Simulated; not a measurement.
TaH$_{3}$O$_{2}$Cl$_{2}$F$_{2}$: several calculations on one system

### Relaxation

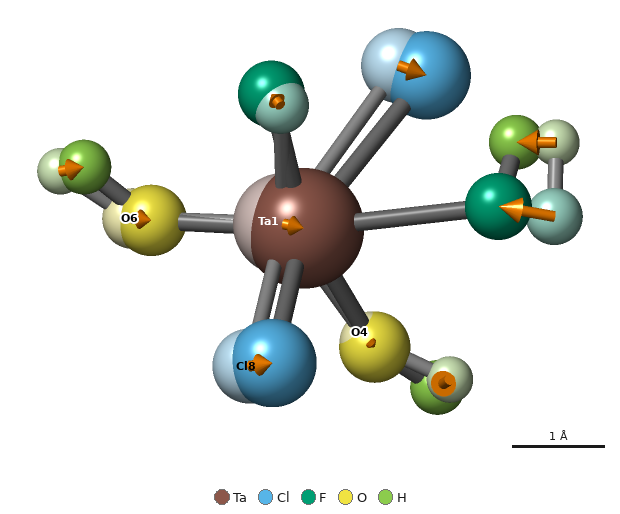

A relaxation of TaH₃O₂Cl₂F₂. The starting structure is drawn faded, the final one solid; orange arrows show the displacements, at their true length. The two geometries are superimposed by the best rigid fit.

The picture is a ball-and-stick view, seen face on.

The run was meant to prepare an end point of a later path (reaction) calculation, from a guessed geometry; whether the relaxed structure still is that end point isn't judged here.

These are results of an electronic-structure code, RKS PBE/def2-SVP, not measurements. Settings: no spin polarisation; force threshold 0.03 eV/Å; at most 50 steps.

### What did the optimiser do to the structure, and how much energy did it gain?

The atom that moves furthest after the best rigid fit is an F atom (0.64 Å). By element the largest moves are F 0.64 Å, H 0.51 Å, Cl 0.33 Å, Ta 0.24 Å, O 0.23 Å. Among the contacts that change: F–Ta 3.121 → 2.366 Å, H–Ta 3.159 → 2.539 Å, Cl–H 2.565 → 1.989 Å, F–H 0.936 → 0.981 Å. New bonds form, among them: F–Ta (3.12 → 2.37 Å). Bond angles that change, for instance: Ta–O–H 140.3° → 157.8°, F–Ta–O 150.1° → 166.2°, F–Ta–O 107.0° → 94.3°. The energy falls by 0.298 eV in 15 accepted moves (18 points after the start). The largest force component goes from 0.59 to 0.018 eV/Å. The line search rejected the trial steps at points 7, 10, 16 of the run, counted from 0. Cost: 42 s on 4 threads of Arm Neoverse V1, with other jobs on the host, peak memory 0.22 GiB.

Limits of the set-up: the start holds two separate molecules, 2.6 Å apart at their closest, whose relative position is a soft coordinate and is computed without a dispersion correction.

### Relaxation

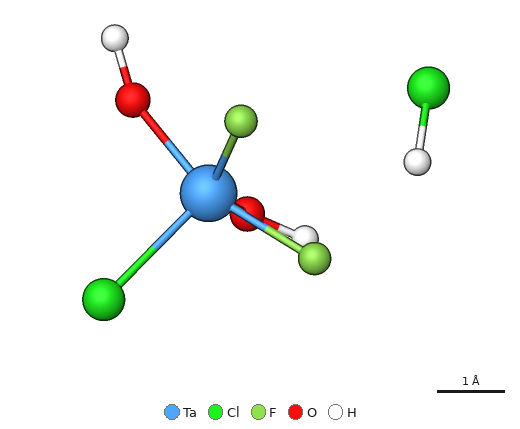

Starting structure of TaH₃O₂Cl₂F₂. The picture is a ball-and-stick view, seen face on.

The run was meant to prepare an end point of a later path (reaction) calculation, from a guessed geometry; whether the relaxed structure still is that end point isn't judged here.

The calculation used RKS PBE/def2-SVP.

Input
```yaml
crystal:
  periodic: [false, false, false]
  atoms:
    - { symbol: Ta, position_ang: [-0.567436, -0.501187, -0.087069] }
    - { symbol: Cl, position_ang: [2.976908, 0.27935, -0.623227] }
    - { symbol: F, position_ang: [0.427482, -0.442786, 1.534052] }
    - { symbol: O, position_ang: [-0.353554, -0.003331, -1.919881] }
    - { symbol: H, position_ang: [0.29875, -0.385973, -2.531607] }
    - { symbol: O, position_ang: [-1.249285, 1.21056, 0.323931] }
    - { symbol: H, position_ang: [-1.213628, 2.093803, 0.71772] }
    - { symbol: Cl, position_ang: [-2.481202, -1.766296, 0.132634] }
    - { symbol: F, position_ang: [0.667283, -1.933572, -0.488925] }
    - { symbol: H, position_ang: [2.555083, -0.977568, -0.427029] }
basis:
  gaussian: { orbitals: def2-SVP }
hamiltonian:
  xc: pbe
relax:
  f_tol: 0.03
  max_steps: 50
```

Run as
```bash
dft run input.yaml --threads 4 --pin off --max-ram 5120MiB --backend cpu --events-out ev --progress --plain --runs-dir out
```

Q: Where does the relaxation end?

A: Over 25 accepted moves (27 points after the start) the energy falls by 22.7 kJ/mol. The largest force component goes from 0.88 to 0.02 eV/Å. The line search rejected the trial steps at points 3, 23 of the run, counted from 0. The largest move after the best rigid fit is that of Cl2, 2.06 Å. Largest moves by element: Cl 2.06 Å, H 1.30 Å, O 1.09 Å, F 0.78 Å, Ta 0.42 Å. Some distances before and after: Ta1–O4 1.911 → 1.883 Å, Ta1–F9 1.933 → 1.960 Å, Ta1–Cl8 2.305 → 2.330 Å, O4–H5 0.973 → 0.995 Å. Bond angles that change, for instance: F3–Ta1–O4 138.6° → 119.4°, Ta1–O6–H7 154.5° → 172.9°, O6–Ta1–F9 161.4° → 175.8°.

Final geometry:

```xyz
10

Ta   -0.4559   -0.2028    0.1869
Cl    2.8287   -1.1132   -2.1335
F     0.2373    0.1734    1.9059
O     0.3349    0.5954   -1.3246
H     1.1493    0.2405   -1.7729
O    -1.7715    1.1276    0.3728
H    -2.4322    1.8014    0.5864
Cl   -1.9936   -1.8983   -0.2492
F     0.9578   -1.5595    0.1260
H     2.2056   -1.5915   -1.0672
```

After the run, drawn alike:

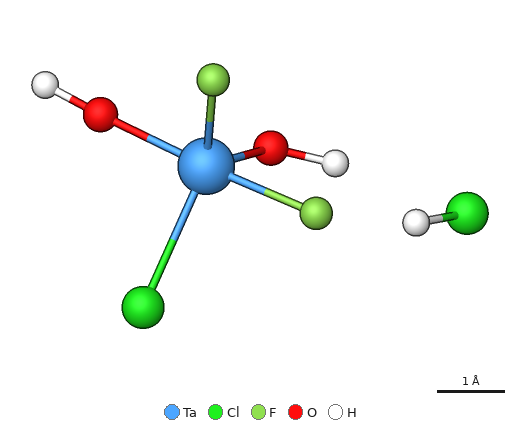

### Path

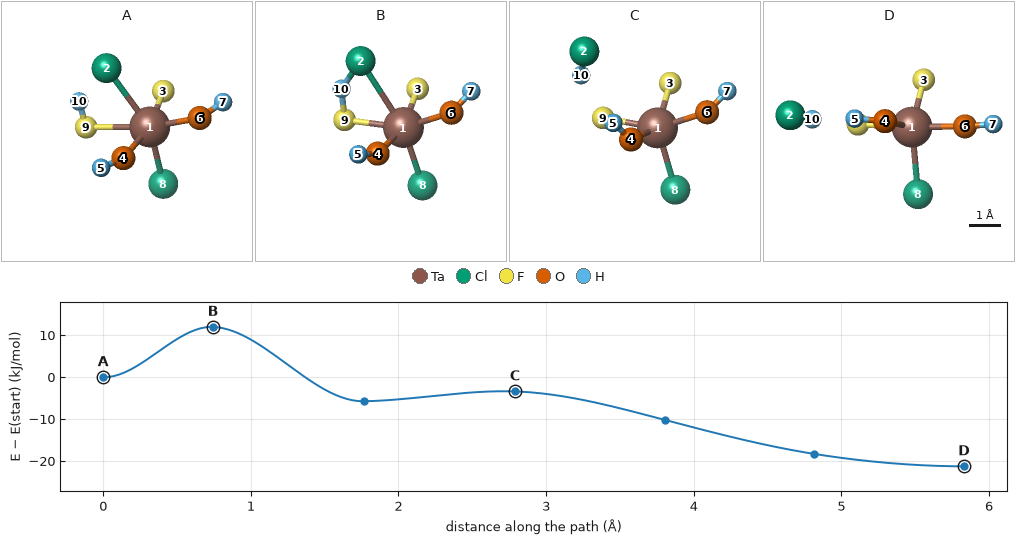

NEB run on TaH3O2Cl2F2. Images are numbered from 0 (start) to 6 (end). Frames A to D are images 0, 1, 3, 6. The picture is a ball-and-stick view, seen from a free direction.

Method: RKS PBE/def2-SVP. Run with 5 movable images; climbing image; force threshold 0.05 eV/Å; iteration limit 60; starting path through a guess of the saddle point.

Read off the barrier and say what moves.

The path has more than one stage, and so few images may leave a stage unresolved. Breaking: F9–H10 (0.98 → 1.22 at the top → 1.73 Å), Ta1–Cl2 (2.48 → 2.71 at the top → 4.12 Å). Forming: Cl2–H10 (1.99 → 1.53 at the top → 1.32 Å). The highest point, image 1, lies 12.0 kJ/mol above the start and 33.2 kJ/mol above the end; the end is at −21.2 kJ/mol relative to the start. The profile has 2 maxima (images 1, 3) with a dip at image 2 (−5.7 kJ/mol), so the process runs in steps. The band converged in 27 iterations. The largest component of the band force went from 24 to 0.05 eV/Å. The climbing image converged on the top of the path. Its vibrational analysis gives one imaginary mode (278i cm⁻¹), as a transition state must have.
